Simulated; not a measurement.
# SeS3: a trial structure relaxed

Aim: relax SeS3 from this start, BiF3 (D0_3) type (Fm-3m, No. 225), and see where it ends.

Method: DFT PBE, scalar-relativistic, plane waves, PAW.

### 1 The structure to begin with

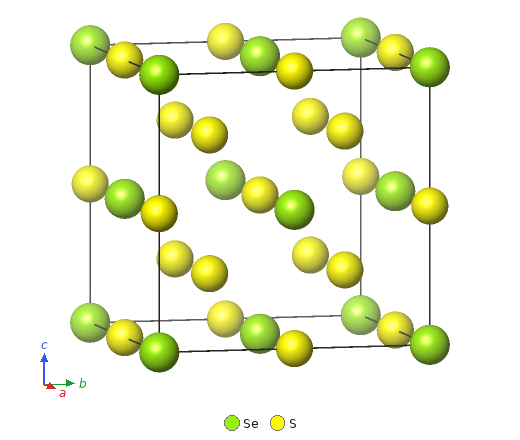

The starting structure, seen slightly off an axis (selenium green, sulfur yellow). Atoms on the faces are drawn again on the opposite ones. The cell drawn here is the conventional one.

As a file:

```cif
data_structure
_symmetry_space_group_name_H-M 'P 1'
_symmetry_Int_Tables_number 1
_cell_length_a 5.2440
_cell_length_b 5.2440
_cell_length_c 5.2440
_cell_angle_alpha 60.000
_cell_angle_beta 60.000
_cell_angle_gamma 60.000
_cell_volume 101.97
loop_
_atom_site_label
_atom_site_type_symbol
_atom_site_fract_x
_atom_site_fract_y
_atom_site_fract_z
_atom_site_occupancy
Se1 Se 0.00000 0.00000 0.00000 1
S1 S 0.50000 0.50000 0.50000 1
S2 S 0.25000 0.25000 0.25000 1
S3 S 0.75000 0.75000 0.75000 1
```

### 2 A first look at the start

input.yaml reads:

```yaml
crystal:
  lattice:
    - [0.0, 3.7080756247, 3.7080756247]
    - [3.7080756247, 0.0, 3.7080756247]
    - [3.7080756247, 3.7080756247, 0.0]
  atoms:
    - { symbol: Se, position: [0.0, 0.0, 0.0] }
    - { symbol: S, position: [0.5, 0.5, 0.5] }
    - { symbol: S, position: [0.25, 0.25, 0.25] }
    - { symbol: S, position: [0.75, 0.75, 0.75] }
basis:
  ecutwfc: 420
kpoints:
  mp_grid: { grid: [4, 4, 4] }
hamiltonian:
  xc: pbe
scf:
  occupations: { method: gaussian, width: 0.1 }
  lower_state_search: "off"
output:
  forces: true
  stress: true
  eigenvalues: true
```

Started as:

```bash
$ dft run input.yaml --threads 1 --pin off --max-ram 2560MiB --backend cpu --events-out ev --progress --plain --runs-dir out
```

Log, shortened:

```text
Warning: RAYON_NUM_THREADS=1 ignored (pool sized by the plan → 1); use --threads N
[...]
Pseudopotentials: kind: paw
Pseudopotential: Se, paw, valence charge 16, recommended cutoff 420 eV (normal), Se.paw
Pseudopotential: S, paw, valence charge 6, recommended cutoff 420 eV (normal), S.paw
Functional definition: PBE
[...]
Crystal: 4 atoms, lattice volume = 101.971 Å³
Basis set: ecut = 420 eV, 1989 PW (Γ), exchange–correlation on 72×72×72 points (8 copies of the dense FFT grid, shifted against one another)
Bands: 21, of which v1, the nominal top of the filled ones, is band 17 counted from 1 (16 counted from 0)
Symmetry: 48 space group operations
Space group: Fm-3m (ITA 225), of the structure as read, at distance tolerance 4.7e-5 Å
[...]
Entropy (-TS):   -0.054575 eV (-13.644 meV/atom)
Fermi energy:    3.946825 eV
[...]
--- Forces (eV/Å), atoms counted from 1 ---
  atom   1  Se     0.00000000    -0.00000000     0.00000000
  atom   2  S      0.00000000    -0.00000000     0.00000000
  atom   3  S     -0.00000000    -0.00000000    -0.00000000
  atom   4  S     -0.00000000     0.00000000    -0.00000000
[...]
--- Stress (GPa, compression-positive) ---
      -12.481013      -0.000000      -0.000000
       -0.000000     -12.481013       0.000000
       -0.000000      -0.000000     -12.481013
  P = ⅓ Tr σ = -12.4810 GPa (-124.810 kbar)
--- Band table (eV; the first three rows and the last of 8) ---
  k-point 0: bands = ["-44.3417", "-44.3417", "-44.3395", "-44.3395", "-44.3395", "-9.4976", "-7.3716", "-7.1176", "-6.3190", "1.8309", "1.8309", "1.8309", "1.8775", "1.8775", "1.8775", "2.0243", "2.0243", "2.0243", "5.4838", "5.4838", "5.4838"]
[...]
```

Wall time 0.76 s (1 thread of Intel Xeon 6975P-C (Granite Rapids), shared host); peak memory 0.37 GiB.

The probe gives pressure -12.5 GPa, largest force 0.00 eV/Å, gap on this mesh none (metal). With stress or forces this large, a rough relaxation on a coarse mesh goes ahead of the careful one.

(Part 1 of 3 ends here.)
